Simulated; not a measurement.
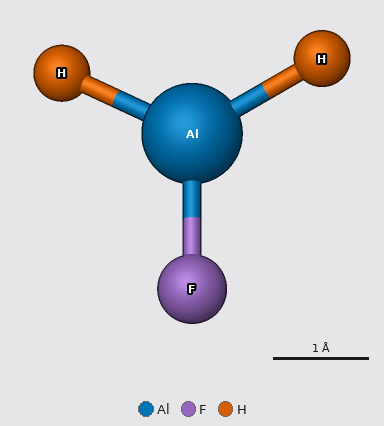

Figure 1. The input geometry (ball-and-stick view, seen at a tilt). Sticks mark near contacts.

AlH2F: nudged elastic band

- system: AlH2F
- method: RKS PBE/6-31G*

It belongs to a series of runs on one base structure; here: band between the two ends.

**The input**
```yaml
crystal:
  periodic: [false, false, false]
  atoms:
    - { symbol: Al, position_ang: [0.40177, 0.0, 0.179716] }
    - { symbol: F, position_ang: [0.442703, 0.0, 1.848704] }
    - { symbol: H, position_ang: [1.804575, 0.0, -0.583657] }
    - { symbol: H, position_ang: [-1.036948, 0.0, -0.513961] }
basis:
  gaussian: { orbitals: "6-31G*" }
hamiltonian:
  xc: pbe
neb:
  order_check: false
  images: 7
  f_tol: 0.03
  max_iterations: 60
  final_atoms:
    - { symbol: Al, position_ang: [0.10583787, 0.0, -0.7936607] }
    - { symbol: F, position_ang: [1.06622871, 0.0, 1.20873641] }
    - { symbol: H, position_ang: [1.88152522, 0.0, 0.68674666] }
    - { symbol: H, position_ang: [-1.44149181, 0.0, -0.17102036] }
  initial_path:
    images:
      - { positions_ang: [[0.40177, 0.0, 0.179716], [0.442703, 0.0, 1.848704], [1.804575, 0.0, -0.583657], [-1.036948, 0.0, -0.513961]] }
      - { positions_ang: [[0.30138793, 0.0, 0.13468259], [0.6377389, 0.0, 1.74674099], [1.78817118, 0.0, -0.36969601], [-1.11519801, 0.0, -0.58092558]] }
      - { positions_ang: [[0.20100586, 0.0, 0.08964918], [0.8327748, 0.0, 1.64477799], [1.77176737, 0.0, -0.15573501], [-1.19344803, 0.0, -0.64789015]] }
      - { positions_ang: [[0.10062379, 0.0, 0.04461577], [1.0278107, 0.0, 1.54281498], [1.75536355, 0.0, 0.05822598], [-1.27169804, 0.0, -0.71485473]] }
      - { positions_ang: [[0.00024172, 0.0, -0.00041764], [1.2228466, 0.0, 1.44085197], [1.73895974, 0.0, 0.27218698], [-1.34994806, 0.0, -0.78181931]] }
      - { positions_ang: [[0.02664076, 0.0, -0.19872841], [1.18369213, 0.0, 1.38282308], [1.77460111, 0.0, 0.3758269], [-1.372834, 0.0, -0.62911957]] }
      - { positions_ang: [[0.05303979, 0.0, -0.39703917], [1.14453766, 0.0, 1.32479419], [1.81024248, 0.0, 0.47946682], [-1.39571993, 0.0, -0.47641984]] }
      - { positions_ang: [[0.07943883, 0.0, -0.59534994], [1.10538319, 0.0, 1.2667653], [1.84588385, 0.0, 0.58310674], [-1.41860587, 0.0, -0.3237201]] }
      - { positions_ang: [[0.10583787, 0.0, -0.7936607], [1.06622871, 0.0, 1.20873641], [1.88152522, 0.0, 0.68674666], [-1.44149181, 0.0, -0.17102036]] }
```

Machine: 1 thread of Arm Neoverse V2, 24 GiB of memory available, shared host.

Run as:
```bash
dft run input.yaml --threads 1 --pin off --max-ram 2048MiB --backend cpu --events-out ev --progress --plain --runs-dir out
```

**The program's output**
```
Engine: dft, aarch64-unknown-linux-gnu
Functional definition: PBE
  parameter kappa = 0.804
  parameter beta = 0.06672455060314922
  exchange = pbe_x(kappa = kappa, mu = beta*pi^2/3)
  correlation = pbe_c(beta = beta)
424 factors; their error is unknown
mean field evaluation 1: about -9338.2994 eV, gradient 3.7e1 eV
mean field evaluation 2: about -9323.1489 eV, gradient 1.0e2 eV
mean field evaluation 4: about -9340.6114 eV, gradient 2.2e0 eV
mean field evaluation 8: about -9340.6081 eV, gradient 1.6e-2 eV
mean field -9340.60810826 eV, -343.2610166871 hartree, gradient 1.2e-5 eV, S^2 0.000000; 0 other end points of the search recorded, 0 dependent functions left out
the calculation of the forces begins
reference -9340.60815185 eV, -343.2610182887 hartree; 12, 12 occupied and 26, 26 virtual orbitals, 424 factors
424 factors; their error is unknown
mean field evaluation 16: about -9334.3912 eV, gradient 4.5e1 eV
mean field -9337.72339930 eV, -343.1550055881 hartree, gradient 3.8e-5 eV, S^2 0.000000; 0 other end points of the search recorded, 0 dependent functions left out
[... from here on the field's lines of each further geometry are left out, up to the last ...]
NEB iter   1: max|band force component| = 3.893e0 eV/Å  barrier→ = 3.6739 eV  barrier← = 0.7892 eV  Δτ_max = 0.1302 Å  (219 SCF iters)
NEB iter   2: max|band force component| = 2.291e0 eV/Å  barrier→ = 3.4638 eV  barrier← = 0.5791 eV  Δτ_max = 0.2000 Å  (190 SCF iters)
NEB iter   3: max|band force component| = 2.591e0 eV/Å  barrier→ = 3.1815 eV  barrier← = 0.2968 eV  Δτ_max = 0.2000 Å  (195 SCF iters)
NEB iter   4: max|band force component| = 9.341e-1 eV/Å  barrier→ = 3.0943 eV  barrier← = 0.2096 eV  Δτ_max = 0.1891 Å  (189 SCF iters)
NEB iter   5: max|band force component| = 4.541e-1 eV/Å  barrier→ = 3.0287 eV  barrier← = 0.1440 eV  CI = image 6  Δτ_max = 0.0278 Å  (190 SCF iters)
NEB iter   6: max|band force component| = 1.509e-1 eV/Å  barrier→ = 3.0274 eV  barrier← = 0.1427 eV  CI = image 6  Δτ_max = 0.0105 Å  (177 SCF iters)
NEB iter   7: max|band force component| = 7.643e-2 eV/Å  barrier→ = 3.0278 eV  barrier← = 0.1431 eV  CI = image 6  Δτ_max = 0.0037 Å  (171 SCF iters)
the calculation of the forces begins
reference -9337.68725444 eV, -343.1536772888 hartree; 12, 12 occupied and 26, 26 virtual orbitals, 424 factors
424 factors; their error is unknown
mean field -9337.58037569 eV, -343.1497495674 hartree, gradient 5.6e-5 eV, S^2 0.000000; 1 other end points of the search recorded, 0 dependent functions left out
the calculation of the forces begins
reference -9337.58041237 eV, -343.1497509151 hartree; 12, 12 occupied and 26, 26 virtual orbitals, 424 factors
NEB iter   8: max|band force component| = 2.632e-2 eV/Å  barrier→ = 3.0277 eV  barrier← = 0.1430 eV  CI = image 6  Δτ_max = 0.0000 Å  (312 SCF iters)
```

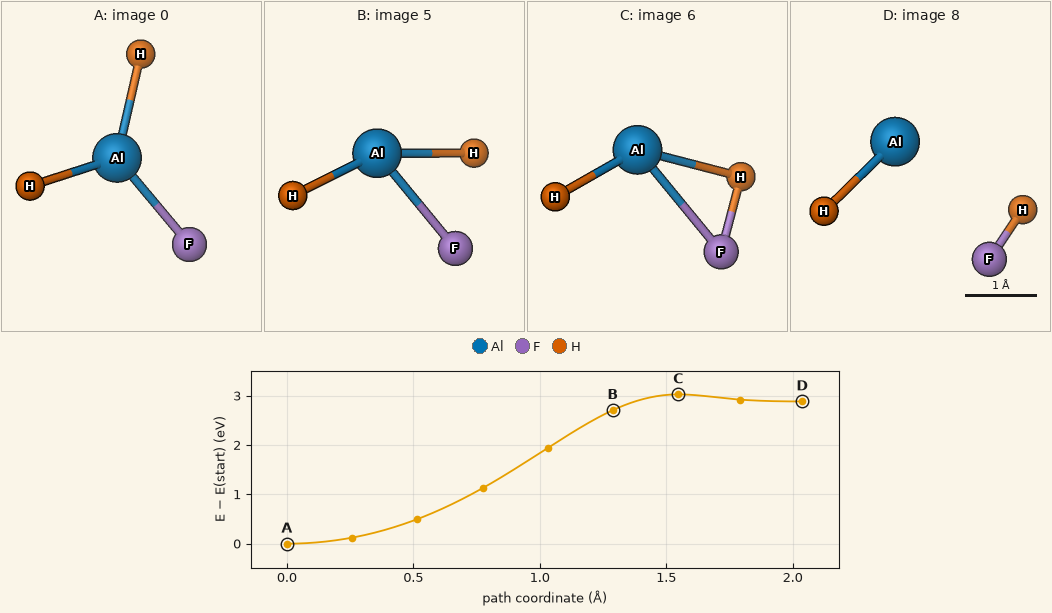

Figure 2. Images of the last band (counted from 0; ball-and-stick, seen at a tilt) above the energy along the path; the line is a cubic interpolation that uses the forces. The highest image is number 6, 3.028 eV above the start and 0.143 eV above the end (the climbing image); the end lies 2.885 eV above the start. The path is 2.04 Å long. The band converged in 8 iterations.

```
Total energy: -9337.58041237 eV, -343.1497509151 hartree
Atom 0 at     0.242168     0.000000    -0.488237 Å, force     0.003663     0.000000    -0.000545 eV/Å
Atom 1 at     0.988047     0.000000     1.311204 Å, force     0.000212     0.000000    -0.000845 eV/Å
Atom 2 at     1.770175    -0.000000     0.435905 Å, force     0.003584    -0.000000     0.001710 eV/Å
Atom 3 at    -1.388291    -0.000000    -0.328070 Å, force    -0.007460    -0.000000    -0.000319 eV/Å
Dipole moment:    -0.021891     0.000000    -0.052503 e Å
this run last wrote the band of iteration 8 to [file]
```

**The last band as extended XYZ (Å, eV, eV/Å)**
```
4
Properties=species:S:1:pos:R:3:forces:R:3 image=0 energy=-9340.60811
Al    0.4018    0.0000    0.1797   -0.0019   0.0000   0.0007
F     0.4427    0.0000    1.8487    0.0002   0.0000   0.0038
H     1.8046    0.0000   -0.5837    0.0002   0.0000  -0.0026
H    -1.0369    0.0000   -0.5140    0.0015   0.0000  -0.0018
4
Properties=species:S:1:pos:R:3:forces:R:3 image=1 energy=-9340.48540
Al    0.3656    0.0000    0.0922    0.1152   0.0000   0.3470
F     0.5193    0.0000    1.7477   -0.3202   0.0000   0.4083
H     1.8713    0.0000   -0.4268   -0.1197   0.0000  -0.6160
H    -1.1440    0.0000   -0.4823    0.3247   0.0000  -0.1393
4
Properties=species:S:1:pos:R:3:forces:R:3 image=2 energy=-9340.11014
Al    0.3359    0.0000   -0.0013    0.1853   0.0000   0.7767
F     0.5966    0.0000    1.6391   -0.6870   0.0000   0.8301
H     1.9066    0.0000   -0.2520    0.0029   0.0000  -1.3026
H    -1.2270    0.0000   -0.4550    0.4988   0.0000  -0.3043
4
Properties=species:S:1:pos:R:3:forces:R:3 image=3 energy=-9339.48256
Al    0.3138    0.0000   -0.1042    0.2271   0.0000   1.3019
F     0.6772    0.0000    1.5320   -1.0910   0.0000   1.0653
H     1.9089    0.0000   -0.0692    0.3416   0.0000  -1.9147
H    -1.2878    0.0000   -0.4277    0.5222   0.0000  -0.4526
4
Properties=species:S:1:pos:R:3:forces:R:3 image=4 energy=-9338.66707
Al    0.2975    0.0000   -0.2212    0.2861   0.0000   1.6701
F     0.7654    0.0000    1.4395   -1.3681   0.0000   0.9208
H     1.8791    0.0000    0.1132    0.6701   0.0000  -2.1094
H    -1.3299    0.0000   -0.4007    0.4119   0.0000  -0.4816
4
Properties=species:S:1:pos:R:3:forces:R:3 image=5 energy=-9337.89931
Al    0.2792    0.0000   -0.3524    0.2910   0.0000   1.2671
F     0.8660    0.0000    1.3702   -1.0602   0.0000   0.5056
H     1.8264    0.0000    0.2857    0.5431   0.0000  -1.4709
H    -1.3596    0.0000   -0.3727    0.2261   0.0000  -0.3019
4
Properties=species:S:1:pos:R:3:forces:R:3 image=6 energy=-9337.58038
Al    0.2422    0.0000   -0.4882    0.0037   0.0000  -0.0005
F     0.9880    0.0000    1.3112    0.0002   0.0000  -0.0008
H     1.7702    0.0000    0.4359    0.0036   0.0000   0.0017
H    -1.3883    0.0000   -0.3281   -0.0075   0.0000  -0.0003
4
Properties=species:S:1:pos:R:3:forces:R:3 image=7 energy=-9337.68722
Al    0.1794    0.0000   -0.6513   -0.0966   0.0000  -0.2619
F     1.0710    0.0000    1.2742    0.0864   0.0000  -0.0271
H     1.7873    0.0000    0.5635    0.0482   0.0000   0.2172
H    -1.4256    0.0000   -0.2556   -0.0381   0.0000   0.0718
4
Properties=species:S:1:pos:R:3:forces:R:3 image=8 energy=-9337.72340
Al    0.1058    0.0000   -0.7937    0.0140   0.0000   0.0024
F     1.0662    0.0000    1.2087   -0.0025   0.0000  -0.0010
H     1.8815    0.0000    0.6867   -0.0037   0.0000  -0.0050
H    -1.4415    0.0000   -0.1710   -0.0078   0.0000   0.0036
```

**Summary**

```json
{"quantity": "outcome", "value": "converged"}
{"quantity": "highest image above the start", "value": "3.028 eV"}
{"quantity": "highest image above the end", "value": "0.143 eV"}
{"quantity": "wall time", "value": "33 s"}
{"quantity": "peak memory", "value": "0.081 GiB"}
```

**Remarks**

Whether the highest image is a saddle point, and of what order, was not checked.
